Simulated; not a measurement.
## Molecular dynamics of CH₇AlFNS (part 3 of 3)

Continued. System: CH₇AlFNS. Method: UKS B3LYP-D4/6-31G. It belongs to a series of runs on one base structure; here: dynamics from the start.

Geometry of the input (Å):
```
Al -0.5935  0.1787  -0.2255
S  1.8273  0.3842  -1.2573
C  -1.2163  -1.6795  -0.4772
F  -1.3176  1.6262  -0.5652
H  1.4882  0.8997  0.4285
N  0.6561  0.9247  1.4764
H  1.4910  1.5686  -1.7409
H  -0.7968  -2.0692  -1.4098
H  -0.8648  -2.3347  0.3215
H  -2.3017  -1.7850  -0.5437
H  0.5438  1.8891  1.7671
H  1.0843  0.3971  2.2260
```

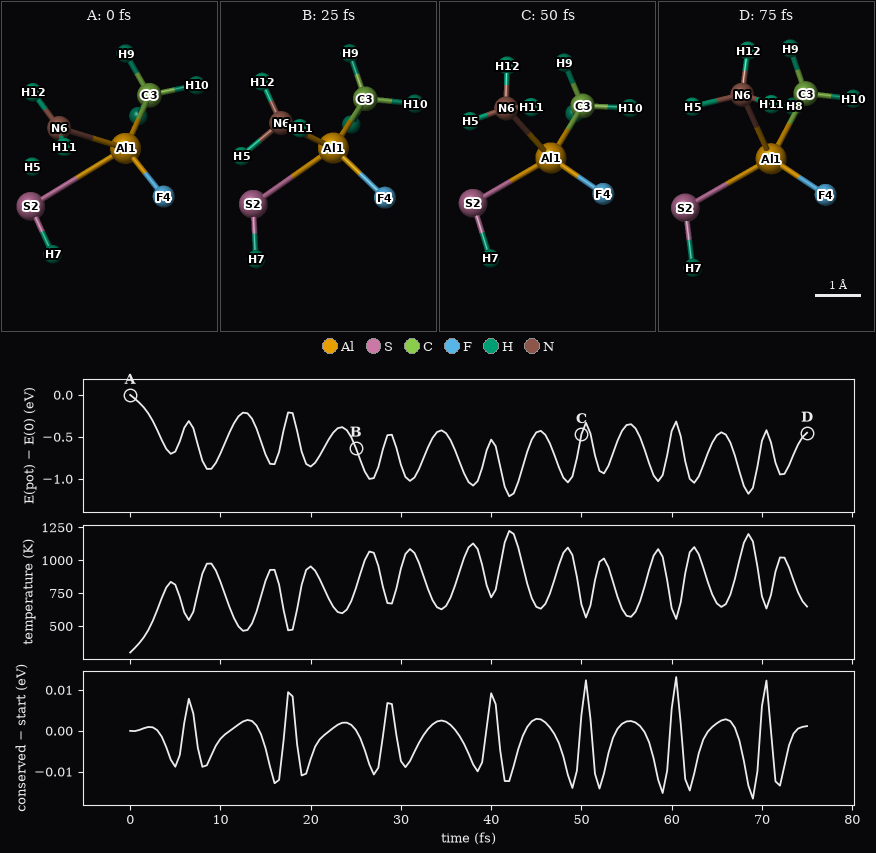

Figure 1. Frames of the molecular dynamics (ball-and-stick, seen at a tilt) above the curves, on which the letters mark them. The trajectory kept here has 151 frames over 75 fs. The temperature starts at 300 K, ranges from 300 to 1224 K and averages 866 K over the second half. The potential energy ends 0.450 eV below its first value. The conserved quantity stays within 0.03 eV. After an unweighted best fit of the last frame on the first, the root-mean-square displacement is 0.69 Å, and H5 has moved furthest (1.16 Å).

```
Total energy: -22792.12059929 eV, -837.5949829698 hartree
Atom 0 at    -0.247851     0.327904    -0.374539 Å, force    -0.589849    -1.057396     1.229929 eV/Å
Atom 1 at     1.836681     0.328702    -1.534012 Å, force    -0.619758     0.584796     0.056539 eV/Å
Atom 2 at    -1.134770    -1.541727    -0.092082 Å, force     0.947834     0.949003    -1.570332 eV/Å
Atom 3 at    -1.429683     1.636589    -0.536682 Å, force     0.857046    -0.405096     0.023445 eV/Å
Atom 4 at     1.327594     1.112702     2.002843 Å, force    -4.476851    -2.006574    -0.427324 eV/Å
Atom 5 at     0.188582     0.665720     1.838361 Å, force     3.419056     1.757124    -0.124072 eV/Å
Atom 6 at     1.800156     1.442874    -2.397815 Å, force    -0.138084    -0.476778     0.523752 eV/Å
Atom 7 at    -0.792481    -2.162264    -0.927713 Å, force     0.264091    -0.105956    -0.191214 eV/Å
Atom 8 at    -0.897101    -2.125801     0.789562 Å, force    -0.187680     0.219685     0.569326 eV/Å
Atom 9 at    -2.195631    -1.434653    -0.304516 Å, force    -0.454676     0.041183     0.583173 eV/Å
Atom 10 at    -0.476722     1.414323     2.075693 Å, force     0.282120     0.026096    -0.057664 eV/Å
Atom 11 at    -0.034745    -0.148974     2.444801 Å, force     0.696751     0.473914    -0.615559 eV/Å
Dipole moment:     0.058623     0.127990     1.156523 e Å
```

Trajectory as extended XYZ (Å, eV, eV/Å), 9 of the 151 frames kept, from step=0 to step=150
```
12
Properties=species:S:1:pos:R:3:forces:R:3 step=0 time_fs=0.0 energy=-22791.67037 temperature=300.0
Al   -0.5935    0.1787   -0.2255    2.5222  -1.4568   1.3181
S     1.8273    0.3842   -1.2573   -0.5473  -1.3645   0.4850
C    -1.2163   -1.6795   -0.4772   -0.0457   0.2255   0.0263
F    -1.3176    1.6262   -0.5652   -1.0682   1.5819  -0.5289
H     1.4882    0.8997    0.4285   -1.0818   0.0953   2.3226
N     0.6561    0.9247    1.4764    0.8521  -0.5269  -3.3029
H     1.4910    1.5686   -1.7409   -0.1613   1.4280  -0.7298
H    -0.7968   -2.0692   -1.4098    0.0979   0.1183  -0.0882
H    -0.8648   -2.3347    0.3215    0.0571  -0.0415   0.2064
H    -2.3017   -1.7850   -0.5437   -0.1359   0.1225   0.0894
H     0.5438    1.8891    1.7671   -0.3963   0.2543   0.0145
H     1.0843    0.3971    2.2260   -0.0929  -0.4361   0.1875
12
Properties=species:S:1:pos:R:3:forces:R:3 step=19 time_fs=9.5 energy=-22792.47790 temperature=921.9
Al   -0.5553    0.1707   -0.1561    2.3256   0.9957  -1.1368
S     1.7936    0.3750   -1.2564   -0.5694   0.0085  -0.1824
C    -1.1926   -1.6491   -0.4929    1.0661   0.0686  -0.5728
F    -1.3441    1.6454   -0.6142   -0.2585  -0.2465   0.3416
H     1.6304    1.1282    0.8447   -2.3655  -0.7182   0.8380
N     0.6743    0.9013    1.4085    1.4075  -0.5799  -1.4052
H     1.6807    1.6418   -1.8179   -0.0428  -0.2432   0.0390
H    -0.7057   -2.0303   -1.4308   -0.2217   0.5096   0.7132
H    -0.8802   -2.2996    0.3107   -0.0342  -0.5299   0.3952
H    -2.2476   -1.7154   -0.6411   -1.0062  -0.0687   0.0697
H     0.2916    1.7243    1.8188   -0.4298   1.0805   0.5225
H     0.8878    0.2247    2.1307    0.1290  -0.2764   0.3781
12
Properties=species:S:1:pos:R:3:forces:R:3 step=38 time_fs=19.0 energy=-22792.34504 temperature=813.5
Al   -0.4496    0.1877   -0.1216    0.1575   1.5907  -2.6797
S     1.7433    0.3614   -1.2587    0.0254   0.7470  -0.8647
C    -1.1717   -1.6215   -0.4789    1.6828   0.5520  -0.3491
F    -1.3828    1.6580   -0.6489    0.6299  -1.3677   0.9024
H     1.4756    1.1523    1.0340    3.1691   0.9212  -1.5770
N     0.6374    0.8595    1.3846   -3.4435  -1.6063   1.3697
H     1.8594    1.6401   -1.9243   -0.3891  -1.1961   0.6473
H    -0.5685   -1.8458   -1.4170   -0.9667  -0.1024   0.9372
H    -1.0022   -2.3770    0.2698    0.4593  -0.4847   0.3625
H    -2.2222   -1.6218   -0.6397   -1.0792   0.1801  -0.5957
H     0.1386    1.5899    1.8126   -0.8049   1.6785   0.8964
H     0.7409    0.1288    2.0504    0.5595  -0.9123   0.9506
12
Properties=species:S:1:pos:R:3:forces:R:3 step=56 time_fs=28.0 energy=-22792.31820 temperature=800.1
Al   -0.3437    0.2468   -0.1578   -2.0187  -0.3751  -2.2555
S     1.6961    0.3450   -1.2678    0.4505  -0.8641   0.0324
C    -1.1426   -1.5741   -0.4297    1.4385   0.1601  -1.8921
F    -1.3954    1.6176   -0.6479    0.7648  -0.8636   0.6652
H     1.3050    1.0349    0.9790    5.6024   2.2848  -2.9668
N     0.5437    0.8129    1.4421   -4.2372  -1.2397   2.8411
H     1.8027    1.4921   -1.9547   -0.1333   0.7296  -0.3644
H    -0.6465   -1.8889   -1.4149   -0.1655   0.4140   1.0287
H    -0.9839   -2.4421    0.2051   -0.2860   0.1391   0.5231
H    -2.1608   -1.4575   -0.7764   -0.7881  -0.0605   0.5423
H     0.1328    1.5832    1.9127   -0.5618   1.0303   0.5976
H     0.8302    0.1266    2.0895   -0.0656  -1.3549   1.2484
12
Properties=species:S:1:pos:R:3:forces:R:3 step=75 time_fs=37.5 energy=-22792.70842 temperature=1098.7
Al   -0.2886    0.3011   -0.2503   -1.5049  -1.9244   0.6163
S     1.6630    0.3226   -1.2861    1.3520  -0.4708  -0.2062
C    -1.0883   -1.5037   -0.4274   -0.6265  -0.0179   0.4661
F    -1.3795    1.5425   -0.6213   -0.3927   1.0273  -0.0960
H     1.3549    1.1053    0.9873   -1.2170  -0.6466   1.7179
N     0.4701    0.7841    1.5724    2.3376   1.2438  -2.4747
H     1.6092    1.4462   -2.0097    0.0388   0.8387  -0.5590
H    -0.6330   -1.9298   -1.3429   -0.4789  -0.0741   0.3255
H    -1.0881   -2.2560    0.3873    0.6156   0.3117  -0.2205
H    -2.1843   -1.3334   -0.5439    0.4663  -0.0449  -0.5167
H     0.1352    1.5834    2.0694   -0.7191   0.6814   0.4341
H     0.7400    0.0677    2.2108    0.1288  -0.9241   0.5134
12
Properties=species:S:1:pos:R:3:forces:R:3 step=94 time_fs=47.0 energy=-22792.38343 temperature=851.1
Al   -0.2764    0.3018   -0.3280    0.6093  -0.7786   1.1667
S     1.6657    0.3070   -1.3220    1.3141   1.4436  -1.5201
C    -1.0580   -1.4244   -0.4006   -1.5278  -0.5961   1.0449
F    -1.3807    1.5107   -0.5969   -1.1199   1.8505  -0.2357
H     1.5638    1.1491    1.5469   -4.0824  -1.2381   0.4558
N     0.4444    0.7878    1.6845    3.3966   0.5224  -1.1254
H     1.4394    1.4846   -2.1250    0.3930  -0.9523   0.6336
H    -0.7721   -2.0743   -1.2128    0.5050  -0.1722  -0.3542
H    -0.8535   -1.9515    0.5647   -0.5494  -0.0544  -0.5720
H    -2.1669   -1.2517   -0.5520    0.8405  -0.3963   0.5687
H    -0.1079    1.4794    2.1799   -0.0233   0.4768  -0.0601
H     0.4381   -0.0679    2.2413    0.2443  -0.1054  -0.0023
12
Properties=species:S:1:pos:R:3:forces:R:3 step=112 time_fs=56.0 energy=-22792.06960 temperature=610.4
Al   -0.2541    0.2809   -0.3703   -0.0994   1.4926   0.7660
S     1.7027    0.3075   -1.3792    0.9580   0.5458  -0.7910
C    -1.0689   -1.4017   -0.3427   -1.8974  -0.7187   2.4874
F    -1.4206    1.5494   -0.5820    0.3383   0.2682   0.1075
H     1.5296    1.1810    2.0668   -4.5279  -1.7844  -1.4126
N     0.4070    0.7682    1.7732    2.7102   1.3511   0.3469
H     1.4737    1.4164   -2.1859    0.2089  -0.1669   0.1030
H    -0.7263   -2.0924   -1.0542    0.4984  -0.9225  -1.3963
H    -0.8317   -1.8793    0.6428   -0.2778   0.0145  -0.3415
H    -2.1961   -1.3398   -0.3824    1.0295  -0.0591  -0.0681
H    -0.3049    1.4458    2.1092    0.6442  -0.2930  -0.1123
H     0.2249   -0.1500    2.1949    0.4150   0.2724   0.3112
12
Properties=species:S:1:pos:R:3:forces:R:3 step=131 time_fs=65.5 energy=-22792.11540 temperature=646.3
Al   -0.2347    0.2952   -0.3899   -1.1257   0.6310   1.1602
S     1.7670    0.3177   -1.4563    0.2990  -1.1213   0.8621
C    -1.1106   -1.4721   -0.2176   -0.8504   0.9476   1.1940
F    -1.4499    1.6049   -0.5625    1.1779  -0.5990   0.1479
H     1.4262    1.1200    2.2110   -4.5459  -1.4780  -1.7286
N     0.3138    0.7243    1.8342    3.5326   0.8445   0.3548
H     1.6433    1.3539   -2.2584   -0.1309   1.3266  -0.9864
H    -0.6999   -2.0272   -1.0152    0.3853  -1.1765  -1.0797
H    -0.9094   -1.9867    0.7322    0.1628  -0.0431  -0.0878
H    -2.2211   -1.4386   -0.3123    0.6595   0.1540  -0.1126
H    -0.4121    1.4348    2.0049    0.4097  -0.2193   0.3769
H     0.1221   -0.1801    2.3004    0.0261   0.7336  -0.1008
12
Properties=species:S:1:pos:R:3:forces:R:3 step=150 time_fs=75.0 energy=-22792.12032 temperature=649.0
Al   -0.2479    0.3279   -0.3745   -0.5898  -1.0574   1.2299
S     1.8367    0.3287   -1.5340   -0.6198   0.5848   0.0565
C    -1.1348   -1.5417   -0.0921    0.9478   0.9490  -1.5703
F    -1.4297    1.6366   -0.5367    0.8570  -0.4051   0.0234
H     1.3276    1.1127    2.0028   -4.4769  -2.0066  -0.4273
N     0.1886    0.6657    1.8384    3.4191   1.7571  -0.1241
H     1.8002    1.4429   -2.3978   -0.1381  -0.4768   0.5238
H    -0.7925   -2.1623   -0.9277    0.2641  -0.1060  -0.1912
H    -0.8971   -2.1258    0.7896   -0.1877   0.2197   0.5693
H    -2.1956   -1.4347   -0.3045   -0.4547   0.0412   0.5832
H    -0.4767    1.4143    2.0757    0.2821   0.0261  -0.0577
H    -0.0347   -0.1490    2.4448    0.6968   0.4739  -0.6156
```

Results in brief

```csv
quantity,value
outcome,finished
mean temperature over the second half,866 K
trajectory,"150 steps, 75 fs"
ensemble,nve
temperature in the input,300.0 K
time step,0.5 fs
potential energy (last step),−22792.1206 eV
mean-field energy (last step),−22791.7646 eV
largest force (length of the vector) (last step),4.925 eV/Å
hardware,"1 thread of Arm Neoverse V1, 24 GiB of memory available, shared host"
wall time,16 min
peak memory,0.23 GiB
```

So short a trajectory is not equilibrated.
